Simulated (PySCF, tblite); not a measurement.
# HNO: changes of charge, part 2 of 4

tblite 0.8.0 and PySCF 2.14.0. Atoms count from 0. The steps go on from the part before.

## 13. Single point (HNO+ (doublet), [NH+]=O): PBE0-D3(BJ)/ma-def2-TZVP

Geometry: PBE0-D3(BJ)/ma-def2-SVP.

Job settings and geometry (Å):

```
{"job": {"kind": "sp", "xc": "PBE0", "basis": "ma-def2-TZVP", "d3": "d3bj", "grid": 2}, "charge": 1, "multiplicity": 2}
N      0.164007     0.291790     0.048550
O     -0.270997     0.113778    -0.965700
H      0.153839    -0.414644     0.867173
```

The log of the run:

```text
final grid: 27576 points
cycle   1  E = -129.9982804375  dE = -2.913e-02  |g| = 2.400e-01  |ddm| = 4.606e-01
cycle   2  E = -129.9981285148  dE =  1.519e-04  |g| = 2.418e-01  |ddm| = 2.475e-01
cycle   3  E = -130.0127272540  dE = -1.460e-02  |g| = 1.310e-01  |ddm| = 1.517e-01
cycle   4  E = -130.0187389806  dE = -6.012e-03  |g| = 3.848e-03  |ddm| = 4.924e-02
cycle   5  E = -130.0187472405  dE = -8.260e-06  |g| = 1.650e-03  |ddm| = 3.373e-03
cycle   6  E = -130.0187487902  dE = -1.550e-06  |g| = 4.172e-04  |ddm| = 1.222e-03
cycle   7  E = -130.0187490683  dE = -2.781e-07  |g| = 1.723e-04  |ddm| = 5.535e-04
cycle   8  E = -130.0187491783  dE = -1.100e-07  |g| = 8.837e-05  |ddm| = 4.191e-04
cycle   9  E = -130.0187492091  dE = -3.075e-08  |g| = 2.901e-05  |ddm| = 2.891e-04
cycle  10  E = -130.0187492114  dE = -2.326e-09  |g| = 1.510e-05  |ddm| = 7.363e-05
converged SCF energy = -130.0187492114
```

Run time: 0.85 s. Hardware: 1 thread of INTEL XEON PLATINUM 8581C at 2.10GHz, shared host.

## 14. Single point (HNO− (doublet)): PBE0-D3(BJ)/ma-def2-TZVP

Geometry: PBE0-D3(BJ)/ma-def2-SVP, that of another charge or spin state.

Job settings and geometry (Å):

```
{"job": {"kind": "sp", "xc": "PBE0", "basis": "ma-def2-TZVP", "d3": "d3bj", "grid": 2}, "charge": -1, "multiplicity": 2}
N      0.312094     0.311616    -0.015220
O     -0.868372     0.393789    -0.135934
H      0.579165    -0.710483     0.126039
```

The log of the run:

```text
final grid: 27576 points
cycle   1  E = -129.8919634026  dE =  4.261e-01  |g| = 9.192e-01  |ddm| = 6.500e+01
cycle   2  E = -129.5673086421  dE =  3.247e-01  |g| = 1.413e+00  |ddm| = 6.501e+01
cycle   3  E = -130.3292562096  dE = -7.619e-01  |g| = 3.251e-01  |ddm| = 7.824e-01
cycle   4  E = -130.3854745721  dE = -5.622e-02  |g| = 1.059e-01  |ddm| = 5.611e-01
cycle   5  E = -130.3890434530  dE = -3.569e-03  |g| = 4.165e-02  |ddm| = 1.294e-01
cycle   6  E = -130.3897804751  dE = -7.370e-04  |g| = 3.739e-03  |ddm| = 7.835e-02
cycle   7  E = -130.3897895024  dE = -9.027e-06  |g| = 1.191e-03  |ddm| = 1.326e-02
cycle   8  E = -130.3897908568  dE = -1.354e-06  |g| = 4.426e-04  |ddm| = 6.530e-03
cycle   9  E = -130.3897911085  dE = -2.518e-07  |g| = 1.355e-04  |ddm| = 2.612e-03
cycle  10  E = -130.3897911326  dE = -2.402e-08  |g| = 4.140e-05  |ddm| = 5.706e-04
cycle  11  E = -130.3897911346  dE = -1.991e-09  |g| = 1.093e-05  |ddm| = 2.453e-04
converged SCF energy = -130.3897911346
```

It took 0.87 s on 1 thread of INTEL XEON PLATINUM 8581C at 2.10GHz, shared host.

## 15. Optimising the geometry with GFN2-xTB

This step treats HNO− (doublet), labelled `[NH][O-]` (the label fixes atoms and charge, not where charge and spin sit).

Job settings and geometry (Å):

```
{"job": {"kind": "relax", "xc": "GFN2-xTB", "basis": "xTB"}, "charge": -1, "multiplicity": 2}
N      0.328300     0.305500    -0.020500
O     -0.879100     0.402400    -0.158900
H      0.596600    -0.718100     0.129200
```

The log of the run:

```text
step      E/eV     max force
  0    -204.97000    8.110
  1    -205.20325    3.472
  2    -205.37725    1.421
  3    -205.39961    0.607
  4    -205.40324    0.072
  5    -205.40330    0.022
  6    -205.40332    0.017
  7    -205.40333    0.009
```

Relaxation path:

| step | energy from step 0 (eV) | largest force (eV/Å) |
| --- | --- | --- |
| 0 | 0.0000 | 8.1104 |
| 1 | -0.2332 | 3.4716 |
| 2 | -0.4073 | 1.4207 |
| 3 | -0.4296 | 0.6072 |
| 4 | -0.4332 | 0.0718 |
| 5 | -0.4333 | 0.0221 |
| 6 | -0.4333 | 0.0175 |
| 7 | -0.4333 | 0.0093 |

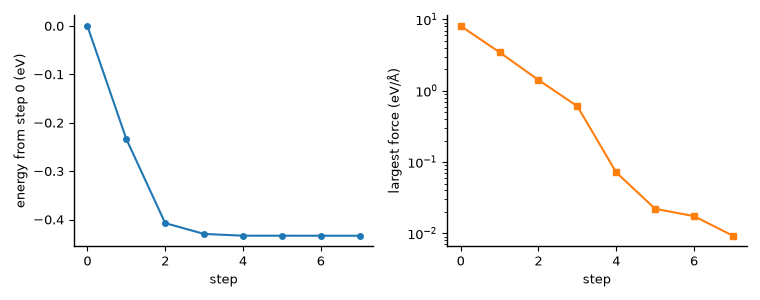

Energy and largest force along the relaxation.

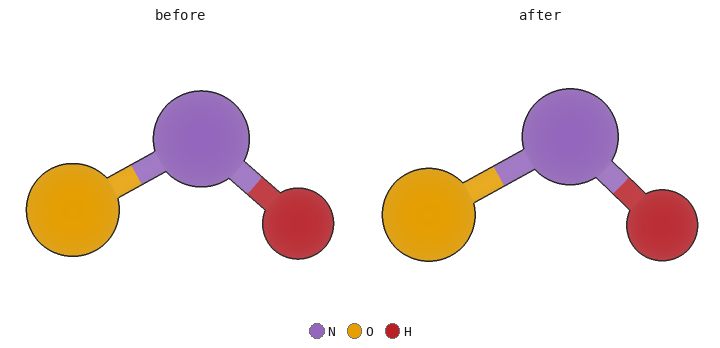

Before and after, at one scale.

Distances of close pairs at the start and the end, largest changes first:

| bond | before (Å) | after (Å) | change (Å) |
| --- | --- | --- | --- |
| N0–O1 | 1.219 | 1.341 | +0.122 |
| N0–H2 | 1.069 | 1.061 | -0.008 |

The next job starts from the end point, and lists it.

## 16. Vibrational analysis with GFN2-xTB

Job settings and geometry (Å):

```
{"job": {"kind": "ir", "xc": "GFN2-xTB", "basis": "xTB"}, "charge": -1, "multiplicity": 2}
N      0.385615     0.303600    -0.014255
O     -0.942810     0.411062    -0.166670
H      0.603044    -0.724815     0.130703
```

The log of the run:

```text
mode    cm-1     km/mol
  1    1262.6     58.01
  2    1405.9      0.84
  3    2656.1    487.35
ZPE 31.848  H(298)-E 41.817  G(298)-E -26.271 kJ/mol  S 228.37 J/(mol K)
```

Which atoms move in the most intense modes:

| cm⁻¹ | km/mol | atoms |
| --- | --- | --- |
| 1263 | 58.0 | N0 54 %, O1 45 % |
| 1406 | 0.8 | H2 87 % |
| 2656 | 487.4 | H2 93 % |

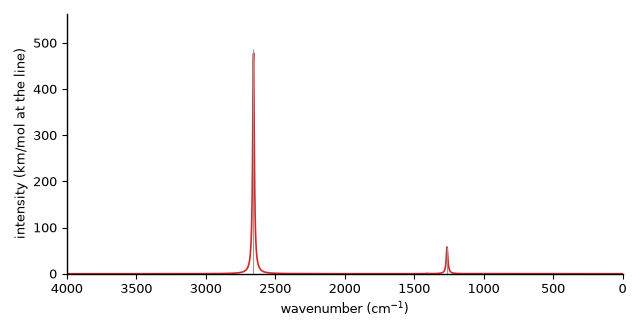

The infrared spectrum from these modes, unscaled. Lines are broadened to a width of 14 cm⁻¹ (Lorentzian).

## 17. Relaxing the molecule at PBE0-D3(BJ)/ma-def2-SVP

This step treats HNO− (doublet), labelled `[NH][O-]` (the label fixes atoms and charge, not where charge and spin sit).

Job settings and geometry (Å):

```
{"job": {"xc": "PBE0", "basis": "ma-def2-SVP", "d3": "d3bj", "grid": 1, "kind": "geom"}, "charge": -1, "multiplicity": 2}
N      0.385615     0.303600    -0.014255
O     -0.942810     0.411062    -0.166670
H      0.603044    -0.724815     0.130703
```

The log of the run:

```text
step   0  E = -130.25557513  max force = 0.026978
step   1  E = -130.24718765  max force = 0.049229
step   2  E = -130.25443742  max force = 0.024841
step   3  E = -130.25643934  max force = 0.004502
step   4  E = -130.25646705  max force = 0.000899
step   5  E = -130.25646839  max force = 0.000134
optimisation converged
```

Wall time 2.2 s (1 thread of INTEL XEON PLATINUM 8581C at 2.10GHz, shared host).

Step by step: (the energy doesn't fall at every step)

| step | energy from step 0 (eV) | largest force component (eV/Å) |
| --- | --- | --- |
| 0 | 0.0000 | 1.3873 |
| 1 | 0.2282 | 2.5315 |
| 2 | 0.0310 | 1.2774 |
| 3 | -0.0235 | 0.2315 |
| 4 | -0.0243 | 0.0462 |
| 5 | -0.0243 | 0.0069 |

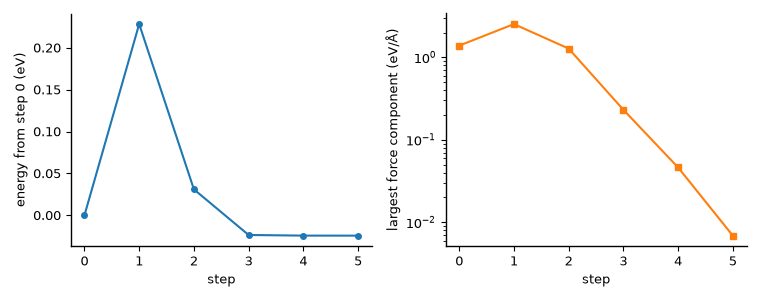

Energy and largest force along the relaxation.

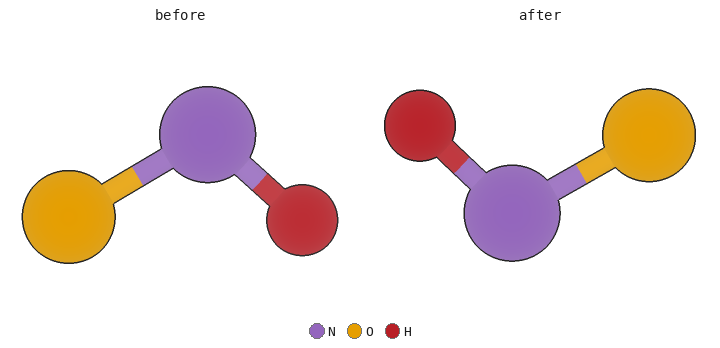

The geometry before (left) and after (right).

Distances of close pairs at the start and the end, largest changes first:

| bond | before (Å) | after (Å) | change (Å) |
| --- | --- | --- | --- |
| N0–O1 | 1.341 | 1.309 | -0.032 |
| N0–H2 | 1.061 | 1.057 | -0.004 |

The end geometry stands in the next job.

| at the end point | value |
| --- | --- |
| point group (found at 0.08 Å tolerance) | Cs |
| rotational constants (GHz, main isotopes) | 548.8, 36.456, 34.186 |
| ⟨S²⟩ | 0.756 |

## 18. Harmonic vibrations (HNO− (doublet), [NH][O-]): PBE0-D3(BJ)/ma-def2-SVP

Job settings and geometry (Å):

```
{"job": {"xc": "PBE0", "basis": "ma-def2-SVP", "d3": "d3bj", "grid": 2, "kind": "hessian"}, "charge": -1, "multiplicity": 2}
N     -0.352234    -0.303753    -0.018773
O      0.942020    -0.431784     0.132940
H     -0.543906     0.725308    -0.164149
```

The log of the run:

```text
coarse grid: 2768 points
cycle   1  E = -130.1270977197  dE =  6.150e-02  |g| = 4.789e-01  |ddm| = 1.299e+00
cycle   2  E = -129.7639066422  dE =  3.632e-01  |g| = 1.040e+00  |ddm| = 3.412e+00
cycle   3  E = -130.2341305600  dE = -4.702e-01  |g| = 7.086e-02  |ddm| = 2.971e+00
cycle   4  E = -130.2347007418  dE = -5.702e-04  |g| = 6.673e-02  |ddm| = 1.388e-01
cycle   5  E = -130.2366436802  dE = -1.943e-03  |g| = 1.000e-02  |ddm| = 7.047e-02
cycle   6  E = -130.2367096534  dE = -6.597e-05  |g| = 4.123e-03  |ddm| = 2.707e-02
cycle   7  E = -130.2367257395  dE = -1.609e-05  |g| = 6.497e-04  |ddm| = 1.556e-02
cycle   8  E = -130.2367264348  dE = -6.954e-07  |g| = 1.567e-04  |ddm| = 2.112e-03
final grid: 27576 points
cycle   9  E = -130.2564699892  dE =  3.259e-06  |g| = 5.871e-03  |ddm| = 9.318e-03
cycle  10  E = -130.2564252226  dE =  4.477e-05  |g| = 1.235e-02  |ddm| = 1.129e-02
cycle  11  E = -130.2564835919  dE = -5.837e-05  |g| = 2.389e-04  |ddm| = 7.908e-03
cycle  12  E = -130.2564836226  dE = -3.064e-08  |g| = 1.895e-04  |ddm| = 4.963e-04
cycle  13  E = -130.2564836442  dE = -2.163e-08  |g| = 7.182e-05  |ddm| = 2.798e-04
cycle  14  E = -130.2564836494  dE = -5.150e-09  |g| = 9.219e-06  |ddm| = 1.821e-04
cycle  15  E = -130.2564836495  dE = -1.799e-10  |g| = 2.732e-06  |ddm| = 3.769e-05
cycle  16  E = -130.2564836496  dE = -1.421e-11  |g| = 8.243e-07  |ddm| = 1.471e-05
converged SCF energy = -130.2564836496

mode    cm-1
  1    1255.1
  2    1443.4
  3    2914.9
ZPE 33.575  H(298)-E 43.543  G(298)-E -24.422 kJ/mol  S 227.96 J/(mol K)
```

Run time: 8.1 s. Hardware: 1 thread of INTEL XEON PLATINUM 8581C at 2.10GHz, shared host; peak memory 0.49 GiB.

Zero-point energy 33.58 kJ/mol (xTB gave 31.85).

## 19. Single point (HNO): PBE0-D3(BJ)/ma-def2-TZVP

Geometry: PBE0-D3(BJ)/ma-def2-SVP, that of another charge or spin state.

Job settings and geometry (Å):

```
{"job": {"kind": "sp", "xc": "PBE0", "basis": "ma-def2-TZVP", "d3": "d3bj", "grid": 2}, "charge": 0, "multiplicity": 1}
N     -0.352234    -0.303753    -0.018773
O      0.942020    -0.431784     0.132940
H     -0.543906     0.725308    -0.164149
```

The log of the run:

```text
coarse grid: 2768 points
cycle   1  E = -130.2660484823  dE =  9.901e-02  |g| = 7.235e-01  |ddm| = 1.336e+00
cycle   2  E = -129.6137257583  dE =  6.523e-01  |g| = 1.949e+00  |ddm| = 1.213e+00
cycle   3  E = -130.3718668476  dE = -7.581e-01  |g| = 5.601e-02  |ddm| = 8.920e-01
cycle   4  E = -130.3723522921  dE = -4.854e-04  |g| = 2.155e-02  |ddm| = 5.084e-02
cycle   5  E = -130.3724286554  dE = -7.636e-05  |g| = 6.059e-03  |ddm| = 1.065e-02
cycle   6  E = -130.3724343194  dE = -5.664e-06  |g| = 2.458e-03  |ddm| = 3.250e-03
final grid: 27576 points
cycle   7  E = -130.3703638344  dE =  3.496e-05  |g| = 1.730e-02  |ddm| = 1.447e-02
cycle   8  E = -130.3699647999  dE =  3.990e-04  |g| = 4.955e-02  |ddm| = 2.663e-02
cycle   9  E = -130.3704181747  dE = -4.534e-04  |g| = 1.019e-03  |ddm| = 2.017e-02
cycle  10  E = -130.3704183847  dE = -2.100e-07  |g| = 1.446e-04  |ddm| = 7.592e-04
cycle  11  E = -130.3704183892  dE = -4.495e-09  |g| = 3.709e-05  |ddm| = 1.109e-04
converged SCF energy = -130.3704183892
```

Wall time 0.44 s (1 thread of INTEL XEON PLATINUM 8581C at 2.10GHz, shared host).

## 20. Single point (HNO− (doublet), [NH][O-]): PBE0-D3(BJ)/ma-def2-TZVP

Geometry: PBE0-D3(BJ)/ma-def2-SVP.

Job settings and geometry (Å):

```
{"job": {"kind": "sp", "xc": "PBE0", "basis": "ma-def2-TZVP", "d3": "d3bj", "grid": 2}, "charge": -1, "multiplicity": 2}
N     -0.352234    -0.303753    -0.018773
O      0.942020    -0.431784     0.132940
H     -0.543906     0.725308    -0.164149
```

The log of the run:

```text
final grid: 27576 points
cycle   1  E = -130.1808712641  dE =  1.535e-01  |g| = 6.778e-01  |ddm| = 2.007e+00
cycle   2  E = -130.0422183374  dE =  1.387e-01  |g| = 9.427e-01  |ddm| = 2.117e+00
cycle   3  E = -130.3987838190  dE = -3.566e-01  |g| = 1.028e-01  |ddm| = 6.720e-01
cycle   4  E = -130.4022525629  dE = -3.469e-03  |g| = 7.770e-02  |ddm| = 1.423e-01
cycle   5  E = -130.4044536553  dE = -2.201e-03  |g| = 8.543e-03  |ddm| = 4.740e-02
cycle   6  E = -130.4044921645  dE = -3.851e-05  |g| = 1.832e-03  |ddm| = 1.853e-02
cycle   7  E = -130.4044963478  dE = -4.183e-06  |g| = 6.547e-04  |ddm| = 7.059e-03
cycle   8  E = -130.4044972598  dE = -9.120e-07  |g| = 1.857e-04  |ddm| = 4.188e-03
cycle   9  E = -130.4044973360  dE = -7.627e-08  |g| = 7.798e-05  |ddm| = 1.065e-03
cycle  10  E = -130.4044973451  dE = -9.040e-09  |g| = 2.682e-05  |ddm| = 3.731e-04
converged SCF energy = -130.4044973451
```

It took 0.94 s on 1 thread of INTEL XEON PLATINUM 8581C at 2.10GHz, shared host.

## 21. Changes of charge: PBE0-D3(BJ)/ma-def2-TZVP

This step combines the energies above: geometries from PBE0-D3(BJ)/ma-def2-SVP, zero-point and thermal terms from PBE0-D3(BJ)/ma-def2-SVP.

Job settings and geometry (Å):

```
{"job": {"kind": "rx", "dirs": [1, -1], "geom": {"xc": "PBE0", "basis": "ma-def2-SVP", "d3": "d3bj", "grid": 1}, "hess": 1, "level": {"xc": "PBE0", "basis": "ma-def2-TZVP", "d3": "d3bj"}}, "charge": 0, "multiplicity": 1}
N      0.312094     0.311616    -0.015220
O     -0.868372     0.393789    -0.135934
H      0.579165    -0.710483     0.126039
```

Output (the driver's rows laid out field by field):

```text
ionisation and electron attachment, PBE0-D3(BJ)/ma-def2-TZVP // PBE0-D3(BJ)/ma-def2-SVP

row 1
  change                  oxidation
  charge                  1
  multiplicity            2
  vertical_ev             10.3958
  vertical_s2             0.755
  formula                 HNO
  smiles                  [NH+]=O
  kept                    yes
  pieces                  1
  point_group             Cs
  adiabatic_electronic_ev 10.0262
  adiabatic_ev            10.0165
  free_energy_ev          10.0045
  s2                      0.753
  bonds_moved             0 1 1.189 1.118; 0 2 1.066 1.081
  spin_on                 1 O 0.469; 0 N 0.437; 2 H 0.094
  charge_moved            1 O 0.441; 0 N 0.37; 2 H 0.189
  vertical_back_ev        9.5088
  relaxation_parent_ev    0.5174
  relaxation_ion_ev       0.3696
  reorganisation_ev       0.887

row 2
  change                  reduction
  charge                  -1
  multiplicity            2
  vertical_ev             0.0704
  vertical_s2             0.755
  formula                 HNO
  smiles                  [NH][O-]
  kept                    yes
  pieces                  1
  point_group             Cs
  adiabatic_electronic_ev 0.4705
  adiabatic_ev            0.512
  free_energy_ev          0.5346
  s2                      0.757
  bonds_moved             0 1 1.189 1.309; 0 2 1.066 1.057
  spin_on                 0 N 0.599; 1 O 0.421
  charge_moved            0 N -0.472; 1 O -0.435; 2 H -0.093
  vertical_back_ev        0.9273
  relaxation_parent_ev    0.4568
  relaxation_ion_ev       0.4002
  reorganisation_ev       0.857
```

It took 32 s on 1 thread of INTEL XEON PLATINUM 8581C at 2.10GHz, shared host.

Energy taken up on oxidation, or given off on reduction (eV; adiabatic with zero-point energy):

| change | product | vertical | adiabatic | free energy | reorganisation | ⟨S²⟩ |
| --- | --- | --- | --- | --- | --- | --- |
| oxidation (multiplicity 2) | [NH+]=O | 10.40 | 10.02 | 10.00 | 0.89 | 0.75 |
| reduction (multiplicity 2) | [NH][O-] | 0.07 | 0.51 | 0.53 | 0.86 | 0.76 |

A SMILES label fixes atoms and charge, not where charge and spin end up.

On oxidation to multiplicity 2 charge changes most on O1 (+0.44 e), N0 (+0.37 e), H2 (+0.19 e); the spin sits on O1 (0.47), N0 (0.44), H2 (0.09); the bond N0–O1 goes from 1.189 to 1.118 Å.

On reduction to multiplicity 2 charge changes most on N0 (-0.47 e), O1 (-0.43 e), H2 (-0.09 e); the spin sits on N0 (0.60), O1 (0.42); the bond N0–O1 goes from 1.189 to 1.309 Å.

## 22. Single point (HNO): wavefunction

Geometry: PBE0-D3(BJ)/ma-def2-SVP.

Job settings and geometry (Å):

```
{"job": {"kind": "sp", "xc": "CCSD(T)", "basis": "aug-cc-pVTZ", "grid": 2}, "charge": 0, "multiplicity": 1}
N      0.312094     0.311616    -0.015220
O     -0.868372     0.393789    -0.135934
H      0.579165    -0.710483     0.126039
```

With the program's defaults for keys left out, this is: wavefunction single point, frozen core, gas phase.

The log of the run:

```text
final grid: 27576 points
cycle   1  E = -129.7593789118  dE =  1.825e-01  |g| = 6.220e-01  |ddm| = 2.871e+00
cycle   2  E = -129.7941849436  dE = -3.481e-02  |g| = 5.327e-01  |ddm| = 1.084e+00
cycle   3  E = -129.8397687229  dE = -4.558e-02  |g| = 5.568e-02  |ddm| = 5.206e-01
cycle   4  E = -129.8406503368  dE = -8.816e-04  |g| = 2.286e-02  |ddm| = 8.156e-02
cycle   5  E = -129.8408545599  dE = -2.042e-04  |g| = 7.423e-03  |ddm| = 4.058e-02
cycle   6  E = -129.8408942613  dE = -3.970e-05  |g| = 3.464e-03  |ddm| = 1.757e-02
cycle   7  E = -129.8409028677  dE = -8.606e-06  |g| = 1.033e-03  |ddm| = 9.867e-03
cycle   8  E = -129.8409035473  dE = -6.796e-07  |g| = 1.966e-04  |ddm| = 3.038e-03
cycle   9  E = -129.8409035806  dE = -3.321e-08  |g| = 4.491e-05  |ddm| = 6.400e-04
cycle  10  E = -129.8409035821  dE = -1.575e-09  |g| = 9.199e-06  |ddm| = 1.449e-04
converged SCF energy = -129.8409035821
E(HF, exact integrals) = -129.8409553612
E(MP2) = -130.2829252298
E(CCSD) = -130.2884142398
E(CCSD(T)) = -130.3088723386
T1 diagnostic = 0.0156
```

Run time: 20 s. Hardware: 1 thread of INTEL XEON PLATINUM 8581C at 2.10GHz, shared host; peak memory 1.1 GiB.

## 23. Single point (HNO+ (doublet)): wavefunction

Geometry: PBE0-D3(BJ)/ma-def2-SVP, that of another charge or spin state.

Job settings and geometry (Å):

```
{"job": {"kind": "sp", "xc": "CCSD(T)", "basis": "aug-cc-pVTZ", "grid": 2}, "charge": 1, "multiplicity": 2}
N      0.312094     0.311616    -0.015220
O     -0.868372     0.393789    -0.135934
H      0.579165    -0.710483     0.126039
```

With the program's defaults for keys left out, this is: wavefunction single point, frozen core, gas phase.

The log of the run:

```text
final grid: 27576 points
cycle   1  E = -129.4694494539  dE = -5.177e-02  |g| = 1.360e-01  |ddm| = 5.939e-01
cycle   2  E = -129.4753553387  dE = -5.906e-03  |g| = 8.368e-02  |ddm| = 2.422e-01
cycle   3  E = -129.4780747157  dE = -2.719e-03  |g| = 3.593e-02  |ddm| = 9.863e-02
cycle   4  E = -129.4794864777  dE = -1.412e-03  |g| = 2.426e-02  |ddm| = 5.586e-02
cycle   5  E = -129.4812776347  dE = -1.791e-03  |g| = 1.967e-02  |ddm| = 7.572e-02
cycle   6  E = -129.4839991657  dE = -2.722e-03  |g| = 1.598e-02  |ddm| = 1.362e-01
cycle   7  E = -129.4859924566  dE = -1.993e-03  |g| = 1.247e-02  |ddm| = 1.359e-01
cycle   8  E = -129.4865393414  dE = -5.469e-04  |g| = 1.321e-02  |ddm| = 5.057e-02
cycle   9  E = -129.4863661266  dE =  1.732e-04  |g| = 1.347e-02  |ddm| = 1.210e-02
cycle  10  E = -129.4875970647  dE = -1.231e-03  |g| = 1.337e-02  |ddm| = 1.003e-01
cycle  11  E = -129.4888090350  dE = -1.212e-03  |g| = 1.217e-02  |ddm| = 1.074e-01
cycle  12  E = -129.4897674111  dE = -9.584e-04  |g| = 6.680e-03  |ddm| = 1.168e-01
cycle  13  E = -129.4900296269  dE = -2.622e-04  |g| = 2.467e-03  |ddm| = 6.789e-02
cycle  14  E = -129.4900463982  dE = -1.677e-05  |g| = 8.497e-04  |ddm| = 1.804e-02
cycle  15  E = -129.4900461634  dE =  2.348e-07  |g| = 4.581e-04  |ddm| = 3.943e-03
cycle  16  E = -129.4900434936  dE =  2.670e-06  |g| = 8.748e-04  |ddm| = 1.735e-02
cycle  17  E = -129.4900473541  dE = -3.860e-06  |g| = 2.190e-04  |ddm| = 8.164e-03
cycle  18  E = -129.4900475556  dE = -2.015e-07  |g| = 9.990e-05  |ddm| = 1.488e-03
cycle  19  E = -129.4900476080  dE = -5.242e-08  |g| = 8.711e-06  |ddm| = 1.176e-03
cycle  20  E = -129.4900476082  dE = -1.538e-10  |g| = 3.935e-06  |ddm| = 6.936e-05
converged SCF energy = -129.4900476082
E(HF, exact integrals) = -129.4901090648
E(MP2) = -129.8717085581
E(CCSD) = -129.9063590594
E(CCSD(T)) = -129.9269742874
T1 diagnostic = 0.0978
```

Wall time 94 s (1 thread of INTEL XEON PLATINUM 8581C at 2.10GHz, shared host); peak memory 7.5 GiB.

## 24. Single point (HNO): wavefunction

Geometry: PBE0-D3(BJ)/ma-def2-SVP, that of another charge or spin state.

Job settings and geometry (Å):

```
{"job": {"kind": "sp", "xc": "CCSD(T)", "basis": "aug-cc-pVTZ", "grid": 2}, "charge": 0, "multiplicity": 1}
N      0.164007     0.291790     0.048550
O     -0.270997     0.113778    -0.965700
H      0.153839    -0.414644     0.867173
```

Level: wavefunction single point, frozen core, gas phase.

The log of the run:

```text
final grid: 27576 points
cycle   1  E = -129.7615105954  dE =  4.041e-01  |g| = 5.621e-01  |ddm| = 2.989e+00
cycle   2  E = -129.7979851673  dE = -3.647e-02  |g| = 4.147e-01  |ddm| = 9.386e-01
cycle   3  E = -129.8248383396  dE = -2.685e-02  |g| = 5.291e-02  |ddm| = 4.212e-01
cycle   4  E = -129.8255754825  dE = -7.371e-04  |g| = 1.982e-02  |ddm| = 7.636e-02
cycle   5  E = -129.8257330669  dE = -1.576e-04  |g| = 6.384e-03  |ddm| = 3.666e-02
cycle   6  E = -129.8257634695  dE = -3.040e-05  |g| = 2.763e-03  |ddm| = 1.580e-02
cycle   7  E = -129.8257690065  dE = -5.537e-06  |g| = 6.446e-04  |ddm| = 8.513e-03
cycle   8  E = -129.8257692222  dE = -2.157e-07  |g| = 1.171e-04  |ddm| = 1.764e-03
cycle   9  E = -129.8257692319  dE = -9.703e-09  |g| = 3.330e-05  |ddm| = 3.437e-04
converged SCF energy = -129.8257692319
E(HF, exact integrals) = -129.8258274999
E(MP2) = -130.2582817055
E(CCSD) = -130.2659874843
E(CCSD(T)) = -130.2849389917
T1 diagnostic = 0.0149
```

It took 18 s on 1 thread of INTEL XEON PLATINUM 8581C at 2.10GHz, shared host; peak memory 1.1 GiB.

(Part 2 of 4 ends here.)

Hardware for the timed runs behind this: one thread of Intel Xeon Platinum 8581C or Intel Xeon at 2.5 GHz. The machines were shared with other jobs.
